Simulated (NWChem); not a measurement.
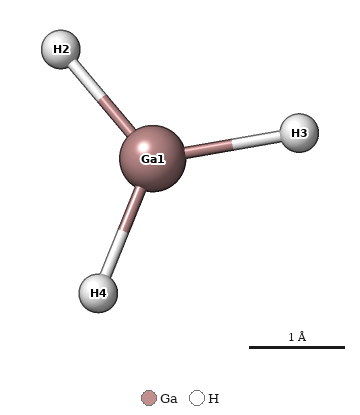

The input geometry (ball-and-stick view, seen at a tilt; atoms are numbered from 1 in the order of the input). Sticks mark near contacts.

## Single-point calculation, with input and output: GaH₃

GaH₃, computed with wB97X-D3/6-31G*, RKS, dispersion own D3(0) (NWChem 7.3.0).

## The input
```
echo
start work
title "GaH3 energy"
memory 2200 mb

geometry noautosym nocenter noautoz
 Ga      -1.174250       3.158790      -2.671670
 H       -0.730170       3.894790      -1.359770
 H       -2.294630       2.062690      -2.615020
 H       -0.496110       3.517100      -4.039690
end

basis spherical bse
 Ga library 6-31G*
 H library 6-31G*
end

dft
 xc wb97x-d3
 grid fine
 convergence energy 1e-08
 iterations 100
 mulliken
 print low
end

task dft
```

Hardware: 1 thread of AMD EPYC (Zen 3), 16 GiB of memory available, shared host.

Command:
```bash
nwchem work.nw > work.out
```

## What the program printed
```
============================== echo of input deck ==============================
echo
start work
title "GaH3 energy"
memory 2200 mb

geometry noautosym nocenter noautoz
 Ga      -1.174250       3.158790      -2.671670
 H       -0.730170       3.894790      -1.359770
 H       -2.294630       2.062690      -2.615020
 H       -0.496110       3.517100      -4.039690
end

basis spherical bse
 Ga library 6-31G*
 H library 6-31G*
end

dft
 xc wb97x-d3
 grid fine
 convergence energy 1e-08
 iterations 100
 mulliken
 print low
end

task dft
================================================================================

             Northwest Computational Chemistry Package (NWChem) 7.3.0
             --------------------------------------------------------

           Job information
           ---------------

    nwchem branch   = 7.3.0
    use scalapack   = T
    input           = work.nw
    prefix          = work.
    data base       = ./work.db
    status          = startup
    nproc           =        1

           Memory information
           ------------------

    heap     =     72089598 doubles =      550.0 Mbytes
    stack    =     72089595 doubles =      550.0 Mbytes
    global   =    144179200 doubles =     1100.0 Mbytes (distinct from heap & stack)
    total    =    288358393 doubles =     2200.0 Mbytes
    verify   = yes
    hardfail = no

           Directory information
           ---------------------

  0 permanent = .
  0 scratch   = .

                                NWChem Input Module
                                -------------------

                                    GaH3 energy
                                    -----------

 Scaling coordinates for geometry "geometry" by  1.889725989
 (inverse scale =  0.529177249)

                             Geometry "geometry" -> ""
                             -------------------------

 Output coordinates in angstroms (scale by  1.889725989 to convert to a.u.)

  No.       Tag          Charge          X              Y              Z
 ---- ---------------- ---------- -------------- -------------- --------------
    1 Ga                  31.0000    -1.17425000     3.15879000    -2.67167000
    2 H                    1.0000    -0.73017000     3.89479000    -1.35977000
    3 H                    1.0000    -2.29463000     2.06269000    -2.61502000
    4 H                    1.0000    -0.49611000     3.51710000    -4.03969000

      Atomic Mass
      -----------

      Ga                68.925700
      H                  1.007825

 Effective nuclear repulsion energy (a.u.)      31.9625750004

            Nuclear Dipole moment (a.u.)
            ----------------------------
        X                 Y               Z
 ---------------- ---------------- ----------------
   -75.4428881352   202.9510342763  -171.6556223302

            XYZ format geometry
            -------------------
     4
 geometry
 Ga                   -1.17425000     3.15879000    -2.67167000
 H                    -0.73017000     3.89479000    -1.35977000
 H                    -2.29463000     2.06269000    -2.61502000
 H                    -0.49611000     3.51710000    -4.03969000

 ==============================================================================
                                internuclear distances
 ------------------------------------------------------------------------------
       center one      |      center two      | atomic units |  angstroms
 ------------------------------------------------------------------------------
    2 H                |   1 Ga               |     2.96391  |     1.56843
    3 H                |   1 Ga               |     2.96386  |     1.56841
    4 H                |   1 Ga               |     2.96376  |     1.56836
 ------------------------------------------------------------------------------
                         number of included internuclear distances:          3
 ==============================================================================

 ==============================================================================
                                 internuclear angles
 ------------------------------------------------------------------------------
        center 1       |       center 2       |       center 3       |  degrees
 ------------------------------------------------------------------------------
    2 H                |   1 Ga               |   3 H                |   120.00
    2 H                |   1 Ga               |   4 H                |   120.00
    3 H                |   1 Ga               |   4 H                |   120.00
 ------------------------------------------------------------------------------
                            number of included internuclear angles:          3
 ==============================================================================

                      Basis "ao basis" -> "" (spherical)
                      -----
  [basis functions not shown]

 Summary of "ao basis" -> "" (spherical)
 ------------------------------------------------------------------------------
       Tag                 Description            Shells   Functions and Types
 ---------------- ------------------------------  ------  ---------------------
 Ga                          6-31G*                 12       32   5s4p3d
 H                           6-31G*                  2        2   2s

                                 NWChem DFT Module
                                 -----------------

                                    GaH3 energy

  int_init: cando_txs set to always be  F
  Caching 1-el integrals
   Time after variat. SCF:      0.3

     ---------------------------------------------
      Total Density - Mulliken Population Analysis
     ---------------------------------------------

    Atom       Charge   Shell Charges
 -----------   ------   -------------------------------------------------------
    1 Ga  31    30.75   2.00  2.00  6.00  2.00  5.99  1.19  1.17  0.12  0.20  6.83  2.97  0.27
    2 H    1     1.08   0.47  0.61
    3 H    1     1.08   0.47  0.61
    4 H    1     1.08   0.47  0.61
   Time prior to 1st pass:      0.3

           Memory utilization after 1st SCF pass:
           Heap Space remaining (MW):       37.15            37145846
          Stack Space remaining (MW):       72.09            72089236

   convergence    iter        energy       DeltaE   RMS-Dens  Diis-err    time
 ---------------- ----- ----------------- --------- --------- ---------  ------
 d= 0,ls=0.0,diis     1  -1926.3872538004 -1.96D+03  1.04D-02  7.11D-02     1.2
 d= 0,ls=0.0,diis     2  -1926.4030451115 -1.58D-02  1.73D-03  1.11D-02     2.0
 d= 0,ls=0.0,diis     3  -1926.4035760980 -5.31D-04  6.04D-04  4.87D-03     2.8
 d= 0,ls=0.0,diis     4  -1926.4038244857 -2.48D-04  1.89D-04  1.40D-04     3.6
 d= 0,ls=0.0,diis     5  -1926.4038336527 -9.17D-06  4.84D-05  8.64D-07     4.4
 d= 0,ls=0.0,diis     6  -1926.4038339129 -2.60D-07  4.37D-06  7.64D-09     5.2
 d= 0,ls=0.0,diis     7  -1926.4038339155 -2.54D-09  7.52D-07  1.04D-10     6.0

         Total DFT energy =    -1926.403833915452
      One electron energy =    -2747.940922961044
           Coulomb energy =      865.729215540816
    Exchange-Corr. energy =      -76.154516483026
 Nuclear repulsion energy =       31.962575000373

    Dispersion correction =       -0.000185012571

 Numeric. integr. density =       33.999998175640

     Total iterative time =      5.7s

     ---------------------------------------------
      Total Density - Mulliken Population Analysis
     ---------------------------------------------

    Atom       Charge   Shell Charges
 -----------   ------   -------------------------------------------------------
    1 Ga  31    31.11   2.00  2.00  6.00  2.00  5.99  1.25  1.59  0.05  0.12  6.80  2.92  0.38
    2 H    1     0.96   0.47  0.49
    3 H    1     0.96   0.47  0.49
    4 H    1     0.96   0.47  0.49

     -------------------------------------------
      Total Density - Lowdin Population Analysis
     -------------------------------------------

    Atom       Charge   Shell Charges
 -----------   ------   -------------------------------------------------------
    1 Ga  31    31.00   2.00  2.00  6.00  1.98  5.92  0.87  1.41  0.30  0.40  6.61  3.06  0.46
    2 H    1     1.00   0.45  0.55
    3 H    1     1.00   0.45  0.55
    4 H    1     1.00   0.45  0.55

 Task  times  cpu:        5.9s     wall:        5.9s
 Total times  cpu:        6.0s     wall:        6.0s
```

## Summary

```csv
quantity,value
outcome,converged
total energy,−1926.403834 hartree
dispersion energy,−0.000185 hartree
wall time,6.9 s
peak memory,0.12 GiB
```
